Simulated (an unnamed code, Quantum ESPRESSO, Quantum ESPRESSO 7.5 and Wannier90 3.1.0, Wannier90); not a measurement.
**Ballistic channels from Wannier functions: straight chain of alternating Bi and Sb, spacing 2.82 Å**

Aim: a Wannier model and the conductance steps that follow from it, for this wire: straight chain of alternating Bi and Sb, spacing 2.82 Å.

Program: Quantum ESPRESSO 7.5 and Wannier90 3.1.0. Level of theory: plane-wave DFT, PBE, GBRV ultrasoft pseudopotentials (cross-check by the unnamed code with PAW datasets). Results are calculated unless marked as measured.

### 1. The structure

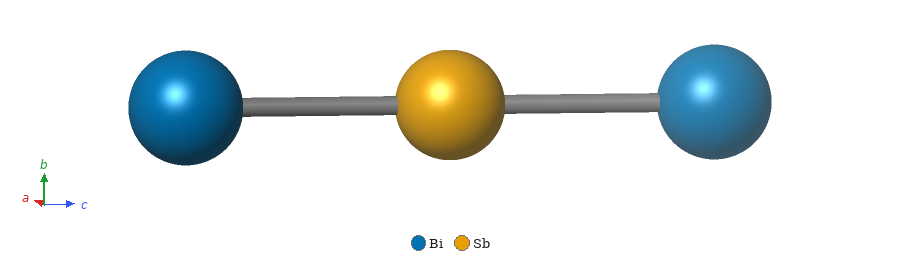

The starting structure, seen from the side, with the c axis across the page (bismuth blue, antimony orange). Some periodic images of atoms are drawn too.

The cell holds 2 atoms: 1 Bi and 1 Sb. Its edges and angles: a = 8.000 Å, b = 8.000 Å, c = 5.645 Å, α = 90.0°, β = 90.0°, γ = 90.0°. Vacuum lies along a and b. The structure's axis is c.

### 2. SCF with pw.x

The input, scf.in:

```
&control
  prefix = 'scf'
  outdir = './out'
  pseudo_dir = './pseudo'
  calculation = 'scf'
  tprnfor = .true.
/
&system
  ibrav = 0
  nat = 2
  ntyp = 2
  ecutwfc = 34
  ecutrho = 170
  occupations = 'smearing'
  smearing = 'mv'
  degauss = 0.005
/
&electrons
  conv_thr = 1e-07
  mixing_beta = 0.4
  electron_maxstep = 120
  mixing_mode = 'local-TF'
/
ATOMIC_SPECIES
  Bi  208.9804  bi_pbe_v1.uspp.F.UPF
  Sb  121.7600  sb_pbe_v1.4.uspp.F.UPF
CELL_PARAMETERS angstrom
  8.00000000000000 0.00000000000000 0.00000000000000
  0.00000000000000 8.00000000000000 0.00000000000000
  0.00000000000000 0.00000000000000 5.64460000000000
ATOMIC_POSITIONS crystal
  Bi  0.000000000000 0.000000000000 0.000000000000
  Sb  0.000000000000 0.000000000000 0.500000000000
K_POINTS automatic
  1 1 12 0 0 0
```

The run is started by

```
$ OMP_NUM_THREADS=1 mpirun -n 2 pw.x -nk 1 -in scf.in > scf.out
```

Output:

```text
Program PWSCF v.7.5 starts
[citation notice left out]

     Parallel version (MPI & OpenMP), running on       2 processor cores
     Number of MPI processes:                 2
     Threads/MPI process:                     1

     MPI processes distributed on     1 nodes
[...]
Current dimensions of program PWSCF are:
     Max number of different atomic species (ntypx) = 10
     Max number of k-points (npk) =  40000
     Max angular momentum in pseudopotentials (lmaxx) =  4
     Message from routine setup:
     using ibrav=0 with symmetry is DISCOURAGED, use correct ibrav instead

     R & G space division:  proc/nbgrp/npool/nimage =       2
     Subspace diagonalization in iterative solution of the eigenvalue problem:
     a serial algorithm will be used

     Parallelization info
     --------------------
     sticks:   dense  smooth     PW     G-vecs:    dense   smooth      PW
     Min        1546    1234    336                45656    32636    4722
     Max        1547    1235    337                45657    32639    4723
     Sum        3093    2469    673                91313    65275    9445

     Using Slab Decomposition

     bravais-lattice index     =            0
     lattice parameter (alat)  =      15.1178  a.u.
     unit-cell volume          =    2437.8655 (a.u.)^3
     number of atoms/cell      =            2
     number of atomic types    =            2
     number of electrons       =        30.00
     number of Kohn-Sham states=           19
     kinetic-energy cutoff     =      34.0000  Ry
     charge density cutoff     =     170.0000  Ry
     scf convergence threshold =      1.0E-07
     mixing beta               =       0.4000
     number of iterations used =            8  local-TF  mixing
     Exchange-correlation=  SLA  PW   PBX  PBC
                           (   1   4   3   4   0   0   0)

     celldm(1)=  15.117809  celldm(2)=   0.000000  celldm(3)=   0.000000
     celldm(4)=   0.000000  celldm(5)=   0.000000  celldm(6)=   0.000000

     crystal axes: (cart. coord. in units of alat)
               a(1) = (   1.000000   0.000000   0.000000 )
               a(2) = (   0.000000   1.000000   0.000000 )
               a(3) = (   0.000000   0.000000   0.705575 )

     reciprocal axes: (cart. coord. in units 2 pi/alat)
               b(1) = (  1.000000  0.000000  0.000000 )
               b(2) = (  0.000000  1.000000  0.000000 )
               b(3) = (  0.000000  0.000000  1.417284 )

     PseudoPot. # 1 for Bi read from file:
     ./pseudo/bi_pbe_v1.uspp.F.UPF
     Pseudo is Ultrasoft + core correction, Zval = 15.0
     Generated by new atomic code, or converted to UPF format
     Using radial grid of  899 points,  6 beta functions with:
                l(1) =   0
                l(2) =   0
                l(3) =   1
                l(4) =   1
                l(5) =   2
                l(6) =   2
     Q(r) pseudized with  6 coefficients,  rinner =    1.000   1.000   1.000
                                                       1.000   1.000

     PseudoPot. # 2 for Sb read from file:
     ./pseudo/sb_pbe_v1.4.uspp.F.UPF
     Pseudo is Ultrasoft + core correction, Zval = 15.0
     Generated by new atomic code, or converted to UPF format
     Using radial grid of  891 points,  6 beta functions with:
                l(1) =   0
                l(2) =   0
                l(3) =   1
                l(4) =   1
                l(5) =   2
                l(6) =   2
     Q(r) pseudized with  8 coefficients,  rinner =    1.350   1.350   1.350
                                                       1.350   1.350

     atomic species   valence    mass     pseudopotential
     Bi               15.00   208.98040     Bi( 1.00)
     Sb               15.00   121.76000     Sb( 1.00)

     16 Sym. Ops., with inversion, found

   Cartesian axes

     site n.     atom                  positions (alat units)
         1        Bi     tau(   1) = (   0.0000000   0.0000000   0.0000000  )
         2        Sb     tau(   2) = (   0.0000000   0.0000000   0.3527875  )

     number of k points=     7  Marzari-Vanderbilt smearing, width (Ry)=  0.0050
                       cart. coord. in units 2pi/alat
        k(    1) = (   0.0000000   0.0000000   0.0000000), wk =   0.1666667
        k(    2) = (   0.0000000   0.0000000   0.1181070), wk =   0.3333333
        k(    3) = (   0.0000000   0.0000000   0.2362140), wk =   0.3333333
        k(    4) = (   0.0000000   0.0000000   0.3543209), wk =   0.3333333
        k(    5) = (   0.0000000   0.0000000   0.4724279), wk =   0.3333333
        k(    6) = (   0.0000000   0.0000000   0.5905349), wk =   0.3333333
        k(    7) = (   0.0000000   0.0000000  -0.7086419), wk =   0.1666667

     Dense  grid:    91313 G-vectors     FFT dimensions: (  64,  64,  45)

     Smooth grid:    65275 G-vectors     FFT dimensions: (  60,  60,  40)

     Estimated max dynamical RAM per process >     171.17 MB

     Estimated total dynamical RAM >     342.35 MB

     Check: negative core charge=   -0.000002

     Initial potential from superposition of free atoms

     starting charge      27.9999, renormalised to      30.0000

     negative rho (up, down):  4.031E-02 0.000E+00
     Starting wfcs are   18 randomized atomic wfcs +    1 random wfcs

     total cpu time spent up to now is        0.9 secs

     per-process dynamical memory:    40.1 Mb

     Self-consistent Calculation

     iteration #  1     ecut=    34.00 Ry     beta= 0.40
     Davidson diagonalization with overlap
     ethr =  1.00E-02,  avg # of iterations = 10.1

     negative rho (up, down):  1.006E-01 0.000E+00

     total cpu time spent up to now is        2.9 secs

     total energy              =    -370.54593539 Ry
     estimated scf accuracy    <       1.98960675 Ry

     iteration #  2     ecut=    34.00 Ry     beta= 0.40
[...]
negative rho (up, down):  3.110E-01 0.000E+00

[...]
total energy              =    -369.82961166 Ry
     estimated scf accuracy    <       1.19215344 Ry

     iteration #  3     ecut=    34.00 Ry     beta= 0.40
[...]
negative rho (up, down):  2.561E-01 0.000E+00

[...]
total energy              =    -370.06712394 Ry
     estimated scf accuracy    <       0.07114538 Ry

     iteration #  4     ecut=    34.00 Ry     beta= 0.40
[...]
negative rho (up, down):  1.982E-01 0.000E+00

[...]
total energy              =    -370.05526261 Ry
     estimated scf accuracy    <       0.03084974 Ry

     iteration #  5     ecut=    34.00 Ry     beta= 0.40
[...]
negative rho (up, down):  1.373E-01 0.000E+00

[...]
total energy              =    -370.05248563 Ry
     estimated scf accuracy    <       0.00809161 Ry

     iteration #  6     ecut=    34.00 Ry     beta= 0.40
[...]
negative rho (up, down):  5.234E-02 0.000E+00

[...]
total energy              =    -370.04964809 Ry
     estimated scf accuracy    <       0.00268279 Ry

     iteration #  7     ecut=    34.00 Ry     beta= 0.40
[...]
negative rho (up, down):  4.378E-02 0.000E+00

[...]
total energy              =    -370.04978375 Ry
     estimated scf accuracy    <       0.00015016 Ry

     iteration #  8     ecut=    34.00 Ry     beta= 0.40
[...]
negative rho (up, down):  3.904E-02 0.000E+00

[...]
total energy              =    -370.04970032 Ry
     estimated scf accuracy    <       0.00005803 Ry

     iteration #  9     ecut=    34.00 Ry     beta= 0.40
[...]
negative rho (up, down):  3.807E-02 0.000E+00

[...]
total energy              =    -370.04970935 Ry
     estimated scf accuracy    <       0.00000331 Ry

     iteration # 10     ecut=    34.00 Ry     beta= 0.40
[...]
negative rho (up, down):  3.805E-02 0.000E+00

[...]
total energy              =    -370.04970987 Ry
     estimated scf accuracy    <       0.00000039 Ry

     iteration # 11     ecut=    34.00 Ry     beta= 0.40
[...]
negative rho (up, down):  3.802E-02 0.000E+00

[...]
total energy              =    -370.04970990 Ry
     estimated scf accuracy    <       0.00000023 Ry

     iteration # 12     ecut=    34.00 Ry     beta= 0.40
[...]
negative rho (up, down):  3.802E-02 0.000E+00

[...]
End of self-consistent calculation

          k = 0.0000 0.0000 0.0000 (  8143 PWs)   bands (ev):

   -30.8860 -30.8179 -30.8179 -30.7784 -30.7780 -24.7533 -24.6758 -24.6758
   -24.6647 -24.6641 -13.2840  -8.8458  -5.9399  -3.6526  -3.6526  -0.2364
    -0.2363   1.0715   2.4756

          k = 0.0000 0.0000 0.1181 (  8119 PWs)   bands (ev):

   -30.8850 -30.8177 -30.8177 -30.7781 -30.7779 -24.7545 -24.6760 -24.6760
   -24.6647 -24.6640 -13.2572  -9.0676  -5.6291  -3.6163  -3.6163  -0.3587
    -0.3587   1.1036   2.5077

          k = 0.0000 0.0000 0.2362 (  8128 PWs)   bands (ev):

   -30.8828 -30.8175 -30.8175 -30.7784 -30.7779 -24.7578 -24.6766 -24.6766
   -24.6647 -24.6641 -13.1786  -9.5533  -4.8756  -3.5081  -3.5081  -0.6763
    -0.6763   1.1999   2.6038

          k = 0.0000 0.0000 0.3543 (  8152 PWs)   bands (ev):

   -30.8795 -30.8177 -30.8177 -30.7786 -30.7779 -24.7623 -24.6775 -24.6775
   -24.6647 -24.6641 -13.0544 -10.0854  -3.8935  -3.3297  -3.3297  -1.0975
    -1.0975   1.3604   2.7640

          k = 0.0000 0.0000 0.4724 (  8156 PWs)   bands (ev):

   -30.8765 -30.8173 -30.8173 -30.7786 -30.7780 -24.7668 -24.6784 -24.6784
   -24.6648 -24.6641 -12.9008 -10.5596  -3.0841  -3.0841  -2.7764  -1.5515
    -1.5515   1.5850   2.4853

          k = 0.0000 0.0000 0.5905 (  8180 PWs)   bands (ev):

   -30.8743 -30.8173 -30.8173 -30.7786 -30.7784 -24.7701 -24.6790 -24.6790
   -24.6648 -24.6641 -12.7560 -10.9048  -2.7758  -2.7758  -1.9964  -1.9964
    -1.5681   1.1089   1.8738

[...]
the Fermi energy is    -2.0131 ev

!    total energy              =    -370.04970997 Ry
     estimated scf accuracy    <          2.5E-09 Ry
     smearing contrib. (-TS)   =      -0.00051125 Ry
     internal energy E=F+TS    =    -370.04919872 Ry

     The total energy is F=E-TS. E is the sum of the following terms:
     one-electron contribution =    -402.51412969 Ry
     hartree contribution      =     205.79818071 Ry
     xc contribution           =    -108.43671183 Ry
     ewald contribution        =     -64.89653791 Ry

     convergence has been achieved in  12 iterations

     negative rho (up, down):  3.802E-02 0.000E+00

     Forces acting on atoms (cartesian axes, Ry/au):

     atom    1 type  1   force =     0.00000000    0.00000000    0.00000000
     atom    2 type  2   force =     0.00000000    0.00000000    0.00000000

     Total force =     0.000000     Total SCF correction =     0.000000

[...]
=------------------------------------------------------------------------------=
   JOB DONE.
=------------------------------------------------------------------------------=
```

Elapsed: 21 s, on 2 MPI ranks of Arm Neoverse V1, shared host; peak memory 0.43 GiB.

Numbers from this step:

```
free energy  : -5034.7828 eV
Fermi energy : -2.013 eV
```

The program's own clock; routines nest. Time by routine:

```csv
routine,wall time (s),calls
PWSCF,20.38,1
electrons,19.04,1
c_bands,8.13,12
cegterg,7.84,84
h_psi,6.33,405
fftw,6.24,9974
vloc_psi,5.7,405
sum_band,5.07,12
newd,3.64,13
mix_rho,2.09,12
ffts,1.18,1346
init_run,0.77,1
calbec,0.44,517
forces,0.4,1
```

The run needed 12 iterations to bring the estimated error under 1e-07 Ry.

### 3. Full uniform mesh without symmetry

Wannier90 needs the states on a whole uniform mesh, listed point by point, without symmetry.

nscf.in, as its differences from the input of step 2:

```diff
@@ -1,7 +1,6 @@
 &control
-  prefix = 'scf'
+  prefix = 'nscf'
   outdir = './out'
   pseudo_dir = './pseudo'
-  calculation = 'scf'
-  tprnfor = .true.
+  calculation = 'nscf'
 /
@@ -16,5 +15,8 @@
   degauss = 0.005
+  nosym = .true.
+  noinv = .true.
+  nbnd = 29
 /
 &electrons
-  conv_thr = 1e-07
+  conv_thr = 1e-09
   mixing_beta = 0.4
@@ -22,2 +24,3 @@
   mixing_mode = 'local-TF'
+  diago_full_acc = .true.
 /
@@ -33,3 +36,9 @@
   Sb  0.000000000000 0.000000000000 0.500000000000
-K_POINTS automatic
-  1 1 12 0 0 0
+K_POINTS crystal
+6
+  0.0000000000 0.0000000000 0.0000000000 0.1666666667
+  0.0000000000 0.0000000000 0.1666666667 0.1666666667
+  0.0000000000 0.0000000000 0.3333333333 0.1666666667
+  0.0000000000 0.0000000000 0.5000000000 0.1666666667
+  0.0000000000 0.0000000000 0.6666666667 0.1666666667
+  0.0000000000 0.0000000000 0.8333333333 0.1666666667
```

The run is started by

```
$ cp -r out/scf.save out/nscf.save
$ cp out/scf.xml out/nscf.xml
$ OMP_NUM_THREADS=1 mpirun -n 2 pw.x -nk 1 -in nscf.in > nscf.out
```

Output:

```text
[banner, memory and clock lines left out]
Program PWSCF v.7.5 starts
[citation notice left out]

[...]
bravais-lattice index     =            0
     lattice parameter (alat)  =      15.1178  a.u.
     unit-cell volume          =    2437.8655 (a.u.)^3
     number of atoms/cell      =            2
     number of atomic types    =            2
     number of electrons       =        30.00
     number of Kohn-Sham states=           29
     kinetic-energy cutoff     =      34.0000  Ry
     charge density cutoff     =     170.0000  Ry
     Exchange-correlation=  SLA  PW   PBX  PBC
                           (   1   4   3   4   0   0   0)

[...]
PseudoPot. # 1 for Bi read from file:
     ./pseudo/bi_pbe_v1.uspp.F.UPF
     Pseudo is Ultrasoft + core correction, Zval = 15.0
     Generated by new atomic code, or converted to UPF format
     Using radial grid of  899 points,  6 beta functions with:
                l(1) =   0
                l(2) =   0
                l(3) =   1
                l(4) =   1
                l(5) =   2
                l(6) =   2
     Q(r) pseudized with  6 coefficients,  rinner =    1.000   1.000   1.000
                                                       1.000   1.000

     PseudoPot. # 2 for Sb read from file:
     ./pseudo/sb_pbe_v1.4.uspp.F.UPF
     Pseudo is Ultrasoft + core correction, Zval = 15.0
     Generated by new atomic code, or converted to UPF format
     Using radial grid of  891 points,  6 beta functions with:
                l(1) =   0
                l(2) =   0
                l(3) =   1
                l(4) =   1
                l(5) =   2
                l(6) =   2
     Q(r) pseudized with  8 coefficients,  rinner =    1.350   1.350   1.350
                                                       1.350   1.350

     atomic species   valence    mass     pseudopotential
     Bi               15.00   208.98040     Bi( 1.00)
     Sb               15.00   121.76000     Sb( 1.00)

     No symmetry found

[...]
number of k points=     6  Marzari-Vanderbilt smearing, width (Ry)=  0.0050
[...]
Dense  grid:    91313 G-vectors     FFT dimensions: (  64,  64,  45)

     Smooth grid:    65275 G-vectors     FFT dimensions: (  60,  60,  40)

     Check: negative core charge=   -0.000002

     The potential is recalculated from file :
     ./out/nscf.save/charge-density

     negative rho (up, down):  3.802E-02 0.000E+00
     Starting wfcs are   18 randomized atomic wfcs +   11 random wfcs

     Band Structure Calculation
     Davidson diagonalization with overlap

     ethr =  3.33E-12,  avg # of iterations = 68.8

     End of band structure calculation

          k = 0.0000 0.0000 0.0000 (  8143 PWs)   bands (ev):

   -30.8856 -30.8175 -30.8175 -30.7780 -30.7776 -24.7527 -24.6752 -24.6752
   -24.6642 -24.6635 -13.2838  -8.8456  -5.9397  -3.6525  -3.6525  -0.2362
    -0.2362   1.0716   2.4757   3.5747   4.0418   4.0418   4.1633   4.1633
     4.4609   5.6521   5.7786   6.6580   6.6580

          k = 0.0000 0.0000 0.2362 (  8128 PWs)   bands (ev):

   -30.8823 -30.8171 -30.8171 -30.7780 -30.7775 -24.7572 -24.6760 -24.6760
   -24.6642 -24.6635 -13.1784  -9.5530  -4.8754  -3.5080  -3.5080  -0.6762
    -0.6762   1.2000   2.6039   3.6994   4.1697   4.1697   4.2946   4.5878
     4.7846   4.7846   5.1997   5.6777   6.7003

[...]
the Fermi energy is    -2.3738 ev
     (compare with:    -2.0131 eV, computed in scf)

[...]
```

The job ended after 13 s (2 MPI ranks; peak memory 0.18 GiB).

This step gave:

- Fermi energy: -2.374 eV

The program's own clock; routines nest. Time by routine:

```csv
routine,wall time (s),calls
PWSCF,12.42,1
electrons,11.75,1
c_bands,11.74,1
cegterg,11.41,25
h_psi,7.97,444
vloc_psi,7.23,444
fftw,6.67,10562
init_run,0.5,1
h_psi:calbec,0.36,444
calbec,0.36,444
cdiaghg,0.35,419
add_vuspsi,0.35,444
s_psi,0.34,444
newd,0.28,1
```

(Part 1 of 5 ends here.)

[Logs are printed without paths, hosts, clocks, repeated set-up lines and the standing remarks that a program may print on its own settings, such as how far it seeks lower states.]

[Hosts, paths, dates, database ids (printed as entryN), source tags and the programs' standing remarks are cut or masked in the printed files.]

[Maps of the electrostatic potential energy from the unnamed code leave out the sawtooth potential of an applied field or a dipole correction, so their vacuum need not be flat; planar profiles and work functions include it.]
